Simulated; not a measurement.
## Geometry relaxation, with input and output: C2H5InO

System: C2H5InO.
Method: B3LYP/def2-SVP, RKS, core potentials def2-SVP.

The geometry comes from this level: PBE0-D4/def2-TZVP. Figures and captions count atoms from 1; the log counts them from 0 in places.

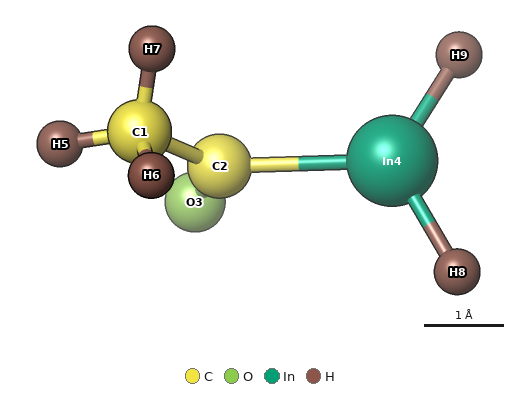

*The starting structure (ball-and-stick view, seen at a tilt; atoms are numbered from 1 in the order of the input). Sticks mark near contacts.*

Bond lengths as drawn: C–C 1.50 Å, C–H 1.09 Å, C–In 2.21 Å, C–O 1.21 Å and H–In 1.72 to 1.73 Å.

## Results in brief

| quantity | value |
| --- | --- |
| outcome | converged |
| total energy | −344.476789 hartree |
| basis functions | 93 |
| largest force | 0.004 eV/Å |
| SCF solution under orbital rotations | stable |
| dipole moment | 2.50 D |
| hardware | 1 thread of Arm Neoverse V2, 24 GiB of memory available, shared host |
| wall time | 25 s |
| peak memory | 0.2 GiB |

## The input
```yaml
crystal:
  periodic: [false, false, false]
  atoms:
    - symbol: C
      position_ang: [0.344400, 1.188000, -0.839100]
    - symbol: C
      position_ang: [0.607000, -0.087100, -0.096200]
    - symbol: O
      position_ang: [1.705800, -0.590300, -0.051600]
    - symbol: In
      position_ang: [-0.847800, -1.304800, 1.038800]
    - symbol: H
      position_ang: [1.255300, 1.565500, -1.309800]
    - symbol: H
      position_ang: [-0.427200, 1.011100, -1.595100]
    - symbol: H
      position_ang: [-0.058700, 1.931600, -0.144300]
    - symbol: H
      position_ang: [-1.599800, -2.644700, 0.254600]
    - symbol: H
      position_ang: [-0.978900, -1.069400, 2.742600]
basis:
  gaussian: {orbitals: def2-SVP}
hamiltonian: {xc: {name: B3LYP}}
relax: {}
```

Command:
```bash
dft run input.yaml --threads 1 --pin off --max-ram 3480MiB --events-out events.jsonl --progress --plain --runs-dir runs
```

## The program's output
```
The last accepted step is kept in runs//last_step.txt (removed where the run ends without a failure and the disk answers)
Functional definition: B3LYP
  name "B3LYP"
  parameter a0 = 0.2
  parameter ax = 0.72
  parameter ac = 0.81
  exchange = (1 - a0 - ax)*slater_x + ax*b88_x + a0*exact_x
  correlation = (1 - ac)*vwn_rpa_c + ac*lyp_c
1107 factors; integrals over basis functions are off by at most 3.6e-4 eV
mean field evaluation 1: about -9366.9669 eV, gradient 5.3e1 eV
mean field evaluation 2: about -9326.9772 eV, gradient 1.3e2 eV
mean field evaluation 4: about -9373.4751 eV, gradient 6.9e0 eV
mean field evaluation 8: about -9373.6716 eV, gradient 2.1e-1 eV
mean field evaluation 16: about -9373.6717 eV, gradient 2.6e-5 eV
mean field -9373.67170809 eV, -344.4760815692 hartree, gradient 2.6e-5 eV, S^2 0.000000; 0 other end points of the search recorded, 0 dependent functions left out
the calculation of the forces begins
reference -9373.67198064 eV, -344.4760915853 hartree; 23, 23 occupied and 70, 70 virtual orbitals, 1107 factors
relax step   1: F+E_penalty+E_count = -9373.67170809 eV  Δ(F+E_penalty+E_count) = +0.000e0 eV  max|allowed force component| = 4.090e-1 eV/Å  Δτ_max = 0.0000 Å  (27 SCF iters, accepted)
these checks for a lower state are left out or cut short: starts, cluster_reference, orbital_swaps, neighbouring_geometries, increment
1107 factors; integrals over basis functions are off by at most 3.7e-4 eV
mean field -9373.68947745 eV, -344.4767345813 hartree, gradient 8.2e-5 eV, S^2 0.000000; 0 other end points of the search recorded, 0 dependent functions left out
the calculation of the forces begins
reference -9373.68975034 eV, -344.4767446097 hartree; 23, 23 occupied and 70, 70 virtual orbitals, 1107 factors
relax step   2: F+E_penalty+E_count = -9373.68947745 eV  Δ(F+E_penalty+E_count) = -1.777e-2 eV  max|allowed force component| = 1.375e-1 eV/Å  Δτ_max = 0.0537 Å  (27 SCF iters, accepted)
these checks for a lower state are left out or cut short: starts, cluster_reference, orbital_swaps, neighbouring_geometries, increment
1107 factors; integrals over basis functions are off by at most 3.7e-4 eV
mean field -9373.69060380 eV, -344.4767759740 hartree, gradient 1.7e-5 eV, S^2 0.000000; 0 other end points of the search recorded, 0 dependent functions left out
the calculation of the forces begins
reference -9373.69087700 eV, -344.4767860140 hartree; 23, 23 occupied and 70, 70 virtual orbitals, 1107 factors
relax step   3: F+E_penalty+E_count = -9373.69060380 eV  Δ(F+E_penalty+E_count) = -1.126e-3 eV  max|allowed force component| = 5.516e-2 eV/Å  Δτ_max = 0.0066 Å  (26 SCF iters, accepted)
these checks for a lower state are left out or cut short: starts, cluster_reference, orbital_swaps, neighbouring_geometries, increment
1107 factors; integrals over basis functions are off by at most 3.7e-4 eV
mean field evaluation 32: about -9373.6907 eV, gradient 1.9e-4 eV
mean field -9373.69065659 eV, -344.4767779141 hartree, gradient 1.4e-5 eV, S^2 0.000000; 0 other end points of the search recorded, 0 dependent functions left out
the calculation of the forces begins
reference -9373.69092979 eV, -344.4767879539 hartree; 23, 23 occupied and 70, 70 virtual orbitals, 1107 factors
relax step   4: F+E_penalty+E_count = -9373.69065659 eV  Δ(F+E_penalty+E_count) = -5.279e-5 eV  max|allowed force component| = 1.569e-2 eV/Å  Δτ_max = 0.0035 Å  (25 SCF iters, accepted)
these checks for a lower state are left out or cut short: starts, cluster_reference, orbital_swaps, neighbouring_geometries, increment
1107 factors; integrals over basis functions are off by at most 3.7e-4 eV
mean field -9373.69065332 eV, -344.4767777937 hartree, gradient 1.5e-5 eV, S^2 0.000000; 0 other end points of the search recorded, 0 dependent functions left out
the calculation of the forces begins
reference -9373.69092653 eV, -344.4767878342 hartree; 23, 23 occupied and 70, 70 virtual orbitals, 1107 factors
relax step   5: F+E_penalty+E_count = -9373.69065332 eV  Δ(F+E_penalty+E_count) = +3.274e-6 eV  max|allowed force component| = 2.045e-2 eV/Å  Δτ_max = 0.0028 Å  (25 SCF iters, rejected (line search))
these checks for a lower state are left out or cut short: starts, cluster_reference, orbital_swaps, neighbouring_geometries, increment
1107 factors; integrals over basis functions are off by at most 3.7e-4 eV
mean field -9373.69068228 eV, -344.4767788581 hartree, gradient 6.5e-5 eV, S^2 0.000000; 0 other end points of the search recorded, 0 dependent functions left out
the calculation of the forces begins
reference -9373.69095549 eV, -344.4767888985 hartree; 23, 23 occupied and 70, 70 virtual orbitals, 1107 factors
relax step   6: F+E_penalty+E_count = -9373.69068228 eV  Δ(F+E_penalty+E_count) = -2.569e-5 eV  max|allowed force component| = 4.098e-3 eV/Å  Δτ_max = 0.0014 Å  (21 SCF iters, accepted)
```

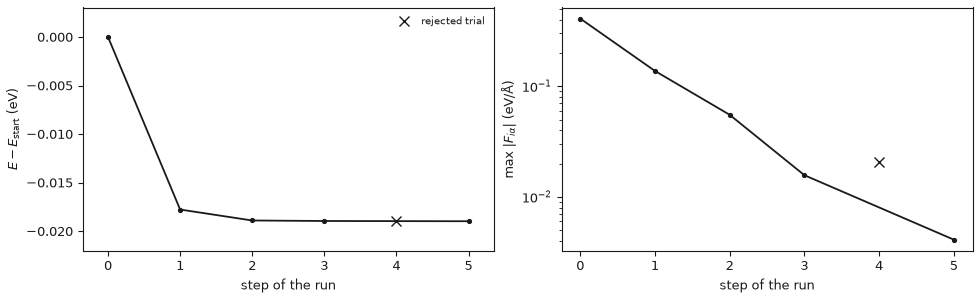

*Progress of the relaxation, step by step (the first geometry is step 0 here and step 1 in the log).*

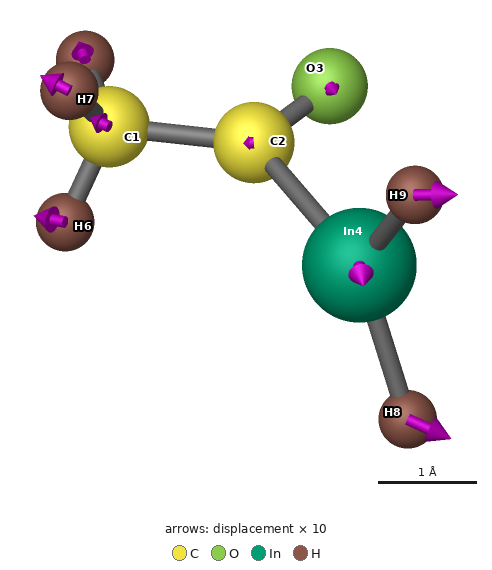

*The starting structure with the displacements as pink arrows, magnified 10 times (ball-and-stick view, seen at a tilt). The two geometries are laid on each other by the best rigid fit.*

The energy falls by 0.019 eV in 5 geometry steps. Largest force component: 0.41 eV/Å at the start, 0.0041 eV/Å at the end. The line search rejected the trial step at point 4 (counted from 0) and went back. The atom that moves furthest after the best rigid fit is H8 (0.050 Å). By element the largest moves are H 0.050 Å, In 0.034 Å, C 0.025 Å, O 0.014 Å. Among the contacts that change: C2–In4 2.211 → 2.247 Å, In4–H9 1.725 → 1.742 Å, In4–H8 1.725 → 1.742 Å, C1–C2 1.499 → 1.510 Å. (Atoms are counted from 1 in the order of the input.)

```
1107 factors; integrals over basis functions are off by at most 3.7e-4 eV
mean field -9373.69068228 eV, -344.4767788581 hartree, gradient 6.5e-5 eV, S^2 0.000000; 1 other end points of the search recorded, 0 dependent functions left out
the calculation of the forces begins
reference -9373.69095549 eV, -344.4767888985 hartree; 23, 23 occupied and 70, 70 virtual orbitals, 1107 factors
Total energy: -9373.69095549 eV, -344.4767888985 hartree
Atom 0 at     0.351228     1.207244    -0.853053 Å, force    -0.000400     0.003891    -0.000024 eV/Å
Atom 1 at     0.602871    -0.078467    -0.101861 Å, force     0.002022     0.000206     0.000371 eV/Å
Atom 2 at     1.696913    -0.598591    -0.045590 Å, force    -0.004098     0.000233    -0.000220 eV/Å
Atom 3 at    -0.877936    -1.313678     1.052027 Å, force     0.000975    -0.000752    -0.000910 eV/Å
Atom 4 at     1.278845     1.576291    -1.319950 Å, force    -0.000853    -0.000926     0.000627 eV/Å
Atom 5 at    -0.421107     1.036951    -1.622574 Å, force     0.001536    -0.001273     0.001033 eV/Å
Atom 6 at    -0.052104     1.963339    -0.157783 Å, force     0.001121    -0.000001    -0.001859 eV/Å
Atom 7 at    -1.602808    -2.691676     0.270039 Å, force    -0.000408    -0.001166     0.000222 eV/Å
Atom 8 at    -0.975802    -1.101513     2.778645 Å, force     0.000105    -0.000213     0.000762 eV/Å
Dipole moment:    -0.376468     0.339513    -0.120657 e Å
```

## Trajectory as extended XYZ (Å, eV, eV/Å), 6 frames, from step=1 to step=6
```
9
Properties=species:S:1:pos:R:3:forces:R:3 step=1 energy=-9373.67171
C     0.3444    1.1880   -0.8391   -0.0675   0.0107   0.0080
C     0.6070   -0.0871   -0.0962   -0.0486   0.1414  -0.0776
O     1.7058   -0.5903   -0.0516    0.4090  -0.2591   0.0618
In   -0.8478   -1.3048    1.0388   -0.1776  -0.0266   0.0608
H     1.2553    1.5655   -1.3098    0.2732   0.0990  -0.1313
H    -0.4272    1.0111   -1.5951   -0.2154  -0.0248  -0.2219
H    -0.0587    1.9316   -0.1443   -0.1149   0.2290   0.1775
H    -1.5998   -2.6447    0.2546   -0.0633  -0.1716  -0.0757
H    -0.9789   -1.0694    2.7426    0.0051   0.0019   0.1985
9
Properties=species:S:1:pos:R:3:forces:R:3 step=2 energy=-9373.68948
C     0.3528    1.2059   -0.8526   -0.0439   0.0249  -0.0064
C     0.6068   -0.0759   -0.1038    0.1375  -0.1245   0.0477
O     1.7040   -0.5926   -0.0500   -0.1225   0.0266   0.0123
In   -0.8800   -1.3103    1.0504   -0.0003  -0.0473   0.0293
H     1.2756    1.5768   -1.3211    0.0763   0.0233  -0.0338
H    -0.4202    1.0348   -1.6181   -0.0495  -0.0114  -0.0554
H    -0.0506    1.9599   -0.1586   -0.0240   0.0538   0.0476
H    -1.6081   -2.6956    0.2696    0.0248   0.0568   0.0266
H    -0.9802   -1.1032    2.7841    0.0017  -0.0023  -0.0679
9
Properties=species:S:1:pos:R:3:forces:R:3 step=3 energy=-9373.69060
C     0.3515    1.2067   -0.8526   -0.0141   0.0301  -0.0125
C     0.6051   -0.0771   -0.1017    0.0222  -0.0552   0.0224
O     1.6999   -0.5965   -0.0467   -0.0232   0.0128  -0.0003
In   -0.8758   -1.3150    1.0520   -0.0044   0.0113  -0.0045
H     1.2776    1.5759   -1.3215    0.0086   0.0033  -0.0041
H    -0.4223    1.0357   -1.6203   -0.0005  -0.0036  -0.0039
H    -0.0514    1.9634   -0.1580    0.0011   0.0026   0.0040
H    -1.6055   -2.6911    0.2702    0.0056   0.0003   0.0000
H    -0.9790   -1.1020    2.7785    0.0047  -0.0016  -0.0011
9
Properties=species:S:1:pos:R:3:forces:R:3 step=4 energy=-9373.69066
C     0.3510    1.2067   -0.8527    0.0002   0.0082  -0.0126
C     0.6033   -0.0794   -0.1027    0.0064   0.0064   0.0157
O     1.6979   -0.5983   -0.0454   -0.0098  -0.0003  -0.0049
In   -0.8781   -1.3129    1.0520    0.0037  -0.0047  -0.0027
H     1.2786    1.5764   -1.3194   -0.0041  -0.0012   0.0016
H    -0.4212    1.0364   -1.6225    0.0043  -0.0001   0.0025
H    -0.0529    1.9627   -0.1575    0.0032  -0.0054  -0.0009
H    -1.6029   -2.6904    0.2696   -0.0033  -0.0040  -0.0002
H    -0.9756   -1.1014    2.7786   -0.0006   0.0012   0.0014
9
Properties=species:S:1:pos:R:3:forces:R:3 step=5 energy=-9373.69065 accepted=F
C     0.3515    1.2074   -0.8537   -0.0042   0.0015   0.0131
C     0.6024   -0.0781   -0.1015    0.0121  -0.0074  -0.0205
O     1.6964   -0.5987   -0.0462   -0.0090   0.0006   0.0065
In   -0.8780   -1.3143    1.0522    0.0018   0.0044   0.0001
H     1.2791    1.5767   -1.3205   -0.0006  -0.0037   0.0032
H    -0.4212    1.0384   -1.6231    0.0004  -0.0043   0.0030
H    -0.0512    1.9622   -0.1568   -0.0013   0.0109  -0.0056
H    -1.6021   -2.6928    0.2707    0.0003  -0.0012  -0.0007
H    -0.9767   -1.1009    2.7787    0.0005  -0.0009   0.0009
9
Properties=species:S:1:pos:R:3:forces:R:3 step=6 energy=-9373.69068
C     0.3512    1.2072   -0.8531   -0.0004   0.0039   0.0000
C     0.6029   -0.0785   -0.1019    0.0020   0.0002   0.0004
O     1.6969   -0.5986   -0.0456   -0.0041   0.0002  -0.0002
In   -0.8779   -1.3137    1.0520    0.0010  -0.0008  -0.0009
H     1.2788    1.5763   -1.3199   -0.0009  -0.0009   0.0006
H    -0.4211    1.0370   -1.6226    0.0015  -0.0013   0.0010
H    -0.0521    1.9633   -0.1578    0.0011   0.0000  -0.0019
H    -1.6028   -2.6917    0.2700   -0.0004  -0.0012   0.0002
H    -0.9758   -1.1015    2.7786    0.0001  -0.0002   0.0008
```

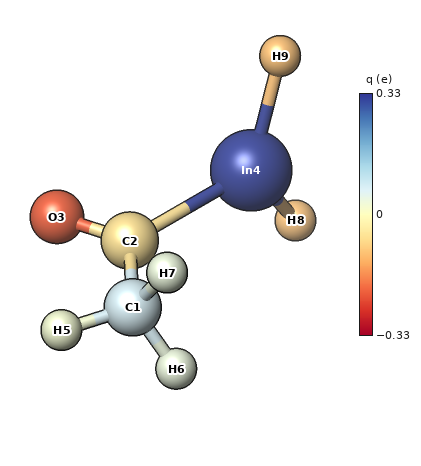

*Mulliken charges, as the colour of each atom (ball-and-stick view, seen at a tilt; atoms are numbered from 1 in the order of the input).*

By element: C −0.06 to +0.07, O −0.21, In +0.32 and H −0.11 to +0.04 e.
